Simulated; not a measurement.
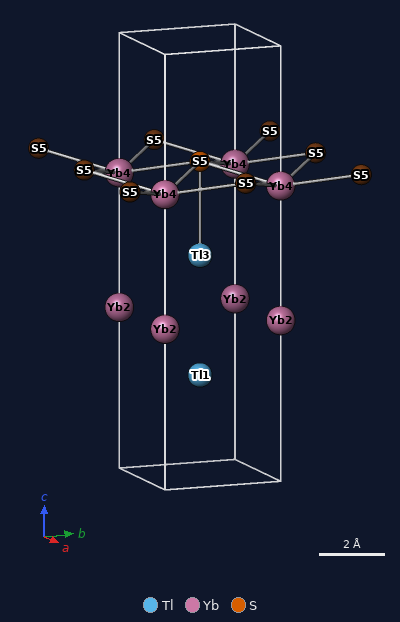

**Figure 1.** The structure as given in the input (ball-and-stick view of the cell of the calculation, with the vacuum cut short, seen slightly off an axis; neighbours outside the cell are drawn fainter; atoms are numbered from 1 in the order of the input). An atom can appear more than once, as a periodic image.

## Run report: Yb2Tl2S, single-point calculation

- system: Yb2Tl2S (slab, 5 atoms in the cell)
- method: DFT, PBE, plane waves, PAW, no spin polarisation

Some settings of this run were made unusual or wrong on purpose. Figures and captions count atoms from 1; the log counts them from 0 in places.

**Input file**
```yaml
crystal:
  lattice:
    - [3.8535582489, 0.0, 0.0]
    - [0.0, 3.8535582489, 0.0]
    - [0.0, 0.0, 24.7803373733]
  atoms:
    - { symbol: Tl, position: [0.5, 0.5, 0.3430138933] }
    - { symbol: Yb, position: [0.0, 0.0, 0.4207682473] }
    - { symbol: Tl, position: [0.5, 0.5, 0.4953049714] }
    - { symbol: Yb, position: [0.0, 0.0, 0.5922204676] }
    - { symbol: S, position: [0.5, 0.5, 0.6147871727] }
basis:
  ecutwfc: 420
kpoints:
  mp_grid: { grid: [1, 1, 1] }
hamiltonian:
  xc: pbe
scf:
  occupations: { method: gaussian, width: 0.1 }
  max_iter: 100
output:
  forces: true
  eigenvalues: true
efield:
  axis: 3
  dipole_correction: true
  ramp_width: 0.04
```

Run on 4 threads of Arm Neoverse V1, 24 GiB of memory available, shared host.

Command:
```bash
dft run input.yaml --threads 4 --pin off --max-ram 10240MiB --backend cpu --events-out ev --progress --plain --runs-dir out
```

**Log**
```
Engine: dft, aarch64-unknown-linux-gnu
Pseudopotentials: kind: paw
Pseudopotential: Tl, paw, valence charge 13, recommended cutoff 420 eV (normal), Tl.paw
Pseudopotential: Yb, paw, valence charge 24, recommended cutoff 420 eV (normal), Yb.paw
Pseudopotential: S, paw, valence charge 6, recommended cutoff 420 eV (normal), S.paw
Functional definition: PBE
  parameter kappa = 0.804
  parameter beta = 0.06672455060314922
  exchange = pbe_x(kappa = kappa, mu = beta*pi^2/3)
  correlation = pbe_c(beta = beta)
Crystal: 5 atoms, lattice volume = 367.986 Å³
Basis set: ecut = 420 eV, 7251 PW (Γ), exchange–correlation on 54×54×360 points (8 copies of the dense FFT grid, shifted against one another)
Bands: 48, of which v1, the nominal top of the filled ones, is band 40 counted from 1 (39 counted from 0)
Symmetry: 8 space group operations
Space group: P4mm (ITA 99), of the structure as read, at distance tolerance 7.2e-5 Å
k-points: 1
Non-local potential: Tl, projectors of the file, l = 0: 2, l = 1: 2, l = 2: 2, l = 3: 1
Non-local potential: Yb, projectors of the file, l = 0: 3, l = 1: 2, l = 2: 2, l = 3: 3
Non-local potential: S, projectors of the file, l = 0: 2, l = 1: 2, l = 2: 2
PAW form: soft (Blöchl's): semilocal exchange-correlation on the pseudo side does not see the compensation charge
PAW one-centre angular grid: Tl, 590 points (default); XC on 64 Gauss nodes
PAW one-centre angular grid: Yb, 590 points (default); XC on 64 Gauss nodes
PAW one-centre angular grid: S, 110 points (default); XC on 64 Gauss nodes
Initial density: superposition of atomic densities (neutral atoms: chi_scale 0, normalization atom), corrected by the library's trained network
Initial wavefunctions: pseudopotential atomic-orbital guess
Functional: x = pbe(κ = 0.804, μ = 0.2195149727645171), c = pbe(β = 0.06672455060314922)
SCF iter   1: F=—  HF=-51382.003101 eV  |F-HF|=—  |Δ(HF+E_count)|=         —  Δρ=3.36e-2  dr2=7.16e1  ethr=1.77e-3  p=0.021 e·Å  D=1.04e-2 V/Å  ΔV_dip=-0.26 eV  dr2_dipole=2.37e1  V_vac-E_F(+/−)=2.87/3.13 eV  ⟨swp⟩=7.0  Hψ=192  notcnv=0
efield: sawtooth ramp at fractional position 0.9589 (placed from the atoms, in the widest stretch of the axis that holds none; the zero of the levels goes with the place), width 0.0400; the density the first Hamiltonian is built on has a dipole p = 0.021 e·Å; the dipole correction subtracts the counter field D = 1.04e-2 V/Å, which shifts the + side's vacuum level by -0.26 eV against the − side's; the planar-averaged density in the ramp window peaks in size at 9.9e-6 e/Å³
preconditioner: auto → Resta (q_TF=auto, 2.116 Å⁻¹)  ε∞=3.6  [insulator: Δε(μ)=0.660 eV  Ē_g=10.456 eV  σ=0.100 eV  W_gap=1.00  n_scr=60 (ndim 8)  ℏωp=16.9 eV  f_vac=0.594  D(μ)=0.00/eV (n_scr^D=0)  ε∞_Penn≈3.6  vacuum switching on, ρ_ref=7.9e-3 e/Å³]
SCF iter   2: F=—  HF=-51590.059994 eV  |F-HF|=—  |Δ(HF+E_count)|=    2.08e2  Δρ=7.22e-1  dr2=8.83e3  ethr=1.77e-3  p=-1.351 e·Å  D=-6.64e-1 V/Å  ΔV_dip=16.46 eV  dr2_dipole=4.82e3  V_vac-E_F(+/−)=11.65/-4.82 eV  ⟨swp⟩=39.0  Hψ=599  notcnv=0  defer=2  recentre
SCF iter   3: F=—  HF=-51381.448973 eV  |F-HF|=—  |Δ(HF+E_count)|=    2.09e2  Δρ=3.45e-2  dr2=6.79e1  ethr=1.77e-3  p=0.023 e·Å  D=1.13e-2 V/Å  ΔV_dip=-0.28 eV  dr2_dipole=2.26e1  V_vac-E_F(+/−)=3.16/3.44 eV  ⟨swp⟩=13.0  Hψ=419  notcnv=0  defer=1
SCF iter   4: F=—  HF=-51380.457437 eV  |F-HF|=—  |Δ(HF+E_count)|=   9.92e-1  Δρ=3.48e-2  dr2=1.05e1  ethr=1.77e-3  p=-0.018 e·Å  D=-9.06e-3 V/Å  ΔV_dip=0.22 eV  dr2_dipole=4.75e-3  V_vac-E_F(+/−)=3.82/3.59 eV  ⟨swp⟩=7.0  Hψ=103  notcnv=0  defer=2
SCF iter   5: F=—  HF=-51379.782408 eV  |F-HF|=—  |Δ(HF+E_count)|=   6.75e-1  Δρ=3.26e-2  dr2=7.70e0  ethr=1.77e-3  p=0.045 e·Å  D=2.21e-2 V/Å  ΔV_dip=-0.55 eV  dr2_dipole=2.21e-2  V_vac-E_F(+/−)=4.09/4.62 eV  ⟨swp⟩=13.0  Hψ=164  notcnv=0  defer=2
SCF iter   6: F=—  HF=-51379.487158 eV  |F-HF|=—  |Δ(HF+E_count)|=   2.95e-1  Δρ=3.17e-2  dr2=7.39e0  ethr=1.77e-3  p=0.057 e·Å  D=2.78e-2 V/Å  ΔV_dip=-0.69 eV  dr2_dipole=8.49e-3  V_vac-E_F(+/−)=4.22/4.89 eV  ⟨swp⟩=5.0  Hψ=84  notcnv=0  defer=1
SCF iter   7: F=—  HF=-51378.846277 eV  |F-HF|=—  |Δ(HF+E_count)|=   6.41e-1  Δρ=2.57e-2  dr2=3.03e0  ethr=1.77e-3  p=0.145 e·Å  D=7.14e-2 V/Å  ΔV_dip=-1.77 eV  dr2_dipole=4.95e-1  V_vac-E_F(+/−)=4.39/6.13 eV  ⟨swp⟩=7.0  Hψ=88  notcnv=0  defer=1
SCF iter   8: F=—  HF=-51378.801383 eV  |F-HF|=—  |Δ(HF+E_count)|=   4.49e-2  Δρ=1.93e-2  dr2=1.91e1  ethr=1.77e-3  p=0.179 e·Å  D=8.78e-2 V/Å  ΔV_dip=-2.18 eV  dr2_dipole=5.16e0  V_vac-E_F(+/−)=4.45/6.60 eV  ⟨swp⟩=5.0  Hψ=121  notcnv=0  recentre
SCF iter   9: F=—  HF=-51379.200072 eV  |F-HF|=—  |Δ(HF+E_count)|=   3.99e-1  Δρ=1.25e-1  dr2=1.73e2  ethr=1.77e-3  p=-0.016 e·Å  D=-8.01e-3 V/Å  ΔV_dip=0.20 eV  dr2_dipole=4.11e1  V_vac-E_F(+/−)=5.34/5.13 eV  ⟨swp⟩=11.0  Hψ=178  notcnv=0
SCF iter  10: F=—  HF=-51378.877319 eV  |F-HF|=—  |Δ(HF+E_count)|=   3.23e-1  Δρ=2.65e-2  dr2=4.52e0  ethr=1.77e-3  p=-0.004 e·Å  D=-1.96e-3 V/Å  ΔV_dip=0.05 eV  dr2_dipole=2.90e-4  V_vac-E_F(+/−)=4.95/4.88 eV  ⟨swp⟩=6.0  Hψ=113  notcnv=0  defer=1
SCF iter  11: F=—  HF=-51378.768111 eV  |F-HF|=—  |Δ(HF+E_count)|=   1.09e-1  Δρ=2.56e-2  dr2=3.51e0  ethr=1.77e-3  p=0.008 e·Å  D=4.11e-3 V/Å  ΔV_dip=-0.10 eV  dr2_dipole=1.25e-2  V_vac-E_F(+/−)=4.95/5.04 eV  ⟨swp⟩=6.0  Hψ=75  notcnv=0
SCF iter  12: F=—  HF=-51378.432309 eV  |F-HF|=—  |Δ(HF+E_count)|=   3.36e-1  Δρ=1.56e-2  dr2=9.36e-1  ethr=1.77e-3  p=-0.030 e·Å  D=-1.48e-2 V/Å  ΔV_dip=0.37 eV  dr2_dipole=2.78e-2  V_vac-E_F(+/−)=5.02/4.65 eV  ⟨swp⟩=5.0  Hψ=63  notcnv=0
SCF iter  13: F=—  HF=-51378.285389 eV  |F-HF|=—  |Δ(HF+E_count)|=   1.47e-1  Δρ=5.70e-3  dr2=1.82e-1  ethr=1.17e-3  p=-0.012 e·Å  D=-6.07e-3 V/Å  ΔV_dip=0.15 eV  dr2_dipole=5.00e-2  V_vac-E_F(+/−)=4.89/4.74 eV  ⟨swp⟩=4.0  Hψ=75  notcnv=0
SCF iter  14: F=—  HF=-51378.273734 eV  |F-HF|=—  |Δ(HF+E_count)|=   1.17e-2  Δρ=4.91e-3  dr2=9.37e-2  ethr=2.27e-4  p=-0.031 e·Å  D=-1.51e-2 V/Å  ΔV_dip=0.37 eV  dr2_dipole=4.58e-4  V_vac-E_F(+/−)=4.95/4.57 eV  ⟨swp⟩=2.0  Hψ=69  notcnv=0
SCF iter  15: F=—  HF=-51378.319672 eV  |F-HF|=—  |Δ(HF+E_count)|=   4.59e-2  Δρ=4.67e-2  dr2=1.63e1  ethr=1.17e-4  p=-0.028 e·Å  D=-1.38e-2 V/Å  ΔV_dip=0.34 eV  dr2_dipole=3.27e0  V_vac-E_F(+/−)=4.85/4.51 eV  ⟨swp⟩=2.0  Hψ=103  notcnv=0  recentre
SCF iter  16: F=—  HF=-51378.424556 eV  |F-HF|=—  |Δ(HF+E_count)|=   1.05e-1  Δρ=7.96e-2  dr2=4.98e1  ethr=1.17e-4  p=-0.019 e·Å  D=-9.57e-3 V/Å  ΔV_dip=0.24 eV  dr2_dipole=1.04e1  V_vac-E_F(+/−)=4.80/4.56 eV  ⟨swp⟩=1.0  Hψ=48  notcnv=0
SCF iter  17: F=—  HF=-51378.263406 eV  |F-HF|=—  |Δ(HF+E_count)|=   1.61e-1  Δρ=2.84e-3  dr2=7.99e-2  ethr=1.17e-4  p=-0.041 e·Å  D=-2.01e-2 V/Å  ΔV_dip=0.50 eV  dr2_dipole=1.45e-2  V_vac-E_F(+/−)=4.93/4.43 eV  ⟨swp⟩=2.0  Hψ=55  notcnv=0
SCF iter  18: F=—  HF=-51378.266921 eV  |F-HF|=—  |Δ(HF+E_count)|=   3.52e-3  Δρ=2.95e-3  dr2=1.12e-1  ethr=9.99e-5  p=-0.037 e·Å  D=-1.83e-2 V/Å  ΔV_dip=0.45 eV  dr2_dipole=3.05e-2  V_vac-E_F(+/−)=4.96/4.51 eV  ⟨swp⟩=4.0  Hψ=66  notcnv=0
SCF iter  19: F=—  HF=-51378.275456 eV  |F-HF|=—  |Δ(HF+E_count)|=   8.53e-3  Δρ=5.52e-3  dr2=2.39e-1  ethr=9.99e-5  p=-0.036 e·Å  D=-1.76e-2 V/Å  ΔV_dip=0.44 eV  dr2_dipole=5.50e-2  V_vac-E_F(+/−)=4.96/4.52 eV  ⟨swp⟩=1.0  Hψ=48  notcnv=0
SCF iter  20: F=—  HF=-51378.277169 eV  |F-HF|=—  |Δ(HF+E_count)|=   1.71e-3  Δρ=5.69e-3  dr2=3.11e-1  ethr=9.99e-5  p=-0.035 e·Å  D=-1.72e-2 V/Å  ΔV_dip=0.43 eV  dr2_dipole=6.25e-2  V_vac-E_F(+/−)=4.96/4.53 eV  ⟨swp⟩=1.0  Hψ=48  notcnv=0
SCF iter  21: F=—  HF=-51378.277989 eV  |F-HF|=—  |Δ(HF+E_count)|=   8.20e-4  Δρ=5.81e-3  dr2=2.30e-1  ethr=9.99e-5  p=-0.034 e·Å  D=-1.67e-2 V/Å  ΔV_dip=0.41 eV  dr2_dipole=4.48e-2  V_vac-E_F(+/−)=4.97/4.56 eV  ⟨swp⟩=1.0  Hψ=48  notcnv=0
SCF iter  22: F=—  HF=-51378.272223 eV  |F-HF|=—  |Δ(HF+E_count)|=   5.77e-3  Δρ=4.89e-3  dr2=1.82e-1  ethr=9.99e-5  p=-0.034 e·Å  D=-1.67e-2 V/Å  ΔV_dip=0.41 eV  dr2_dipole=3.77e-2  V_vac-E_F(+/−)=4.97/4.56 eV  ⟨swp⟩=1.0  Hψ=48  notcnv=0
SCF iter  23: F=—  HF=-51378.268448 eV  |F-HF|=—  |Δ(HF+E_count)|=   3.78e-3  Δρ=4.35e-3  dr2=1.46e-1  ethr=9.99e-5  p=-0.033 e·Å  D=-1.60e-2 V/Å  ΔV_dip=0.40 eV  dr2_dipole=3.08e-2  V_vac-E_F(+/−)=4.97/4.57 eV  ⟨swp⟩=1.0  Hψ=56  notcnv=0
SCF iter  24: F=—  HF=-51378.263335 eV  |F-HF|=—  |Δ(HF+E_count)|=   5.11e-3  Δρ=3.00e-3  dr2=6.86e-2  ethr=9.99e-5  p=-0.031 e·Å  D=-1.51e-2 V/Å  ΔV_dip=0.37 eV  dr2_dipole=1.50e-2  V_vac-E_F(+/−)=4.96/4.59 eV  ⟨swp⟩=1.0  Hψ=48  notcnv=0
SCF iter  25: F=—  HF=-51378.261844 eV  |F-HF|=—  |Δ(HF+E_count)|=   1.49e-3  Δρ=1.83e-3  dr2=4.74e-2  ethr=8.58e-5  p=-0.033 e·Å  D=-1.63e-2 V/Å  ΔV_dip=0.40 eV  dr2_dipole=1.28e-2  V_vac-E_F(+/−)=4.97/4.57 eV  ⟨swp⟩=1.0  Hψ=48  notcnv=0
SCF iter  26: F=—  HF=-51378.261635 eV  |F-HF|=—  |Δ(HF+E_count)|=   2.08e-4  Δρ=1.40e-3  dr2=2.32e-2  ethr=5.93e-5  p=-0.033 e·Å  D=-1.64e-2 V/Å  ΔV_dip=0.41 eV  dr2_dipole=5.34e-3  V_vac-E_F(+/−)=4.97/4.56 eV  ⟨swp⟩=1.0  Hψ=48  notcnv=0
SCF iter  27: F=—  HF=-51378.261654 eV  |F-HF|=—  |Δ(HF+E_count)|=   1.85e-5  Δρ=1.26e-3  dr2=1.12e-2  ethr=2.91e-5  p=-0.034 e·Å  D=-1.67e-2 V/Å  ΔV_dip=0.41 eV  dr2_dipole=2.17e-3  V_vac-E_F(+/−)=4.97/4.55 eV  ⟨swp⟩=1.0  Hψ=48  notcnv=0
SCF iter  28: F=—  HF=-51378.261497 eV  |F-HF|=—  |Δ(HF+E_count)|=   1.57e-4  Δρ=4.98e-4  dr2=2.42e-3  ethr=1.39e-5  p=-0.034 e·Å  D=-1.70e-2 V/Å  ΔV_dip=0.42 eV  dr2_dipole=5.53e-4  V_vac-E_F(+/−)=4.97/4.55 eV  ⟨swp⟩=1.0  Hψ=48  notcnv=0
SCF iter  29: F=—  HF=-51378.261465 eV  |F-HF|=—  |Δ(HF+E_count)|=   3.12e-5  Δρ=1.33e-4  dr2=3.26e-4  ethr=3.02e-6  p=-0.035 e·Å  D=-1.70e-2 V/Å  ΔV_dip=0.42 eV  dr2_dipole=7.55e-5  V_vac-E_F(+/−)=4.97/4.55 eV  ⟨swp⟩=2.0  Hψ=49  notcnv=0
SCF iter  30: F=—  HF=-51378.261465 eV  |F-HF|=—  |Δ(HF+E_count)|=   3.74e-7  Δρ=9.38e-5  dr2=9.56e-5  ethr=4.07e-7  p=-0.035 e·Å  D=-1.71e-2 V/Å  ΔV_dip=0.42 eV  dr2_dipole=1.94e-5  V_vac-E_F(+/−)=4.97/4.54 eV  ⟨swp⟩=1.0  Hψ=48  notcnv=0
SCF iter  31: F=—  HF=-51378.261246 eV  |F-HF|=—  |Δ(HF+E_count)|=   2.19e-4  Δρ=1.18e-4  dr2=1.14e-4  ethr=1.19e-7  p=-0.035 e·Å  D=-1.72e-2 V/Å  ΔV_dip=0.42 eV  dr2_dipole=2.59e-5  V_vac-E_F(+/−)=4.97/4.54 eV  ⟨swp⟩=1.0  Hψ=48  notcnv=0
SCF iter  32: F=—  HF=-51378.261245 eV  |F-HF|=—  |Δ(HF+E_count)|=   7.39e-7  Δρ=7.95e-5  dr2=5.06e-5  ethr=1.19e-7  p=-0.035 e·Å  D=-1.72e-2 V/Å  ΔV_dip=0.43 eV  dr2_dipole=1.07e-5  V_vac-E_F(+/−)=4.97/4.54 eV  ⟨swp⟩=1.0  Hψ=48  notcnv=0
SCF iter  33: F=—  HF=-51378.261246 eV  |F-HF|=—  |Δ(HF+E_count)|=   3.77e-7  Δρ=6.88e-5  dr2=6.25e-5  ethr=6.32e-8  p=-0.035 e·Å  D=-1.71e-2 V/Å  ΔV_dip=0.42 eV  dr2_dipole=1.32e-5  V_vac-E_F(+/−)=4.97/4.54 eV  ⟨swp⟩=1.0  Hψ=48  notcnv=0
SCF iter  34: F=—  HF=-51378.261245 eV  |F-HF|=—  |Δ(HF+E_count)|=   3.38e-7  Δρ=5.45e-6  dr2=2.05e-7  ethr=6.32e-8  p=-0.035 e·Å  D=-1.71e-2 V/Å  ΔV_dip=0.42 eV  dr2_dipole=4.21e-8  V_vac-E_F(+/−)=4.97/4.55 eV  ⟨swp⟩=1.0  Hψ=48  notcnv=0
SCF iter  35: F=—  HF=-51378.261245 eV  |F-HF|=—  |Δ(HF+E_count)|=   1.64e-8  Δρ=1.81e-5  dr2=2.42e-6  ethr=2.57e-10  p=-0.035 e·Å  D=-1.71e-2 V/Å  ΔV_dip=0.42 eV  dr2_dipole=5.15e-7  V_vac-E_F(+/−)=4.97/4.55 eV  ⟨swp⟩=3.0  Hψ=89  notcnv=0
SCF iter  36: F=—  HF=-51378.261245 eV  |F-HF|=—  |Δ(HF+E_count)|=   5.31e-8  Δρ=1.20e-5  dr2=1.62e-6  ethr=2.57e-10  p=-0.035 e·Å  D=-1.71e-2 V/Å  ΔV_dip=0.42 eV  dr2_dipole=4.92e-7  V_vac-E_F(+/−)=4.97/4.55 eV  ⟨swp⟩=2.0  Hψ=49  notcnv=0
SCF iter  37: F=-51378.261245 eV  HF=-51378.261245 eV  |F-HF|=2.95e-8  |Δ(HF+E_count)|=   2.18e-8  Δρ=9.73e-7  dr2=2.42e-8  ethr=1.25e-10  p=-0.035 e·Å  D=-1.71e-2 V/Å  ΔV_dip=0.42 eV  dr2_dipole=6.65e-9  V_vac-E_F(+/−)=4.97/4.55 eV  ⟨swp⟩=7.0  Hψ=221  notcnv=0
SCF 1 converged in 37 iterations: F = -51378.261245 eV  dr2 = 2.42e-8
  greatest PAW one-centre occupation: 0.997 electrons in one spin orbital (limit 2), on the Yb atom at site 1 (counted from 0), in its partial waves of l = 0
```

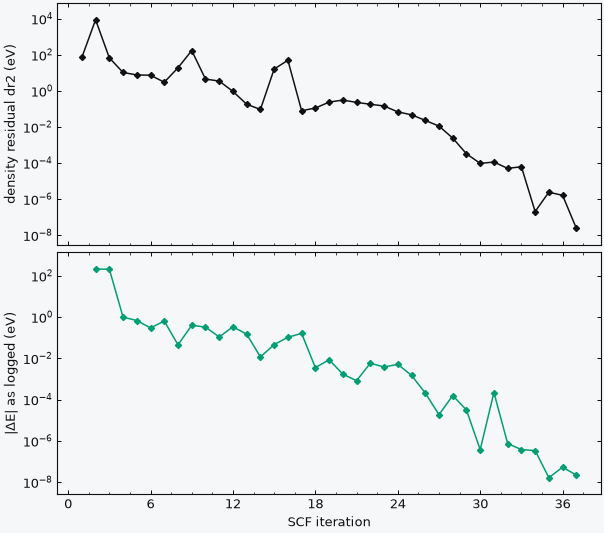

**Figure 2.** Convergence of the self-consistent field: density residual dr2 and size of the energy change against the SCF iteration. The residual falls unevenly and jumps up by a factor of two or more 7 times on the way down.

```
SCF converged after 37 iterations
Free energy (F): -51378.261245 eV
Harris-Foulkes:  -51378.261245 eV  (|F-HF|=2.95e-8)
Internal energy: -51378.138899 eV  (E = F + TS)
E sigma→0 (E₀):  -51378.200072 eV
Entropy (-TS):   -0.122347 eV (-24.469 meV/atom)
Fermi energy:    1.754679 eV
Dipole field:    D = -0.017207 V/Å  (p = -0.034993 e·Å, saw-weighted, corrected)
Work function:   Φ+ = 4.9712 eV   Φ− = 4.5448 eV
Levels:          The Fermi level and band energies are counted from a zero that moves with the ramp; work functions are not
--- Per-component energies (eV) ---
  E_band       = -757.415428
  E_kinetic    = 1495.032132
  E_local      = -85051.227510  (includes V_loc(G=0)·N_el)
  E_nonlocal   = 1764.580584
  E_hartree    = 41069.379102
  E_xc         = -883.759046
  E_vxc        = -776.878240  (∫ρ·V_xc dr)
  E_paw        = -35643.838379  (= ΣΔE_a)
  E_vpaw       = -327.949006  (= ΣTr[D̂ρ^β])
  E_aug_tail   = 0.000075  (compensation charges beyond the density's cutoff)
  E_efield     = 0.000301  (sawtooth field / dipole correction)
  E_vefield    = 0.250709  (∫n·V_field dr)
  E_ewald      = 25871.693843
  E_smearing   = -0.122347  (= −TS)
  E_closure    = -0.000000  (closes the sum)
  Σ components = -51378.261245   (vs F -51378.261245, Δ=0.00e0)
--- Forces (eV/Å), atoms counted from 1 ---
  atom   1  Tl    -0.00000000     0.00000000    -2.37751031
  atom   2  Yb     0.00000000     0.00000000     0.60793442
  atom   3  Tl    -0.00000000     0.00000000    -0.07815570
  atom   4  Yb    -0.00000000     0.00000000    -0.58330722
  atom   5  S      0.00000000     0.00000000     2.43106427
  max |Σ_I F_I| component: 2.55e-5 eV/Å
--- Band table (eV) ---
  k-point 0: bands = ["-50.5444", "-50.2255", "-23.4248", "-22.7638", "-22.7416", "-22.7416", "-22.5939", "-22.5939", "-13.0314", "-12.8394", "-12.7303", "-12.6511", "-12.5707", "-12.5707", "-12.5398", "-12.2342", "-12.2082", "-12.2082", "-10.9176", "-8.5178", "-7.3396", "-2.4972", "-0.5107", "-0.2302", "-0.2302", "0.4160", "0.5266", "0.5266", "0.5814", "0.6338", "0.7103", "0.7103", "1.1170", "1.1188", "1.1188", "1.1407", "1.1903", "1.6017", "1.6017", "1.7402", "1.7637", "1.9996", "2.0159", "2.0159", "3.1895", "3.1895", "3.3574", "4.1407"]
```

**Outcome**

- outcome: converged
- electrons treated: 80
- free energy: −51378.2612 eV
- Fermi energy: 1.755 eV
- gap on the k-point mesh: 0.02 eV
- largest force (length of the vector): 2.431 eV/Å
- wall time: 2.4 s (CPU time 8.4 s)
- peak memory: 0.44 GiB

**Diagnosis**

A setting was made wrong on purpose: one k-point for a small cell (`kpoints.mp_grid.grid`). One point cannot sample the zone of a small cell. The run converged all the same; its numbers are those of the faulty input and shouldn't be used.
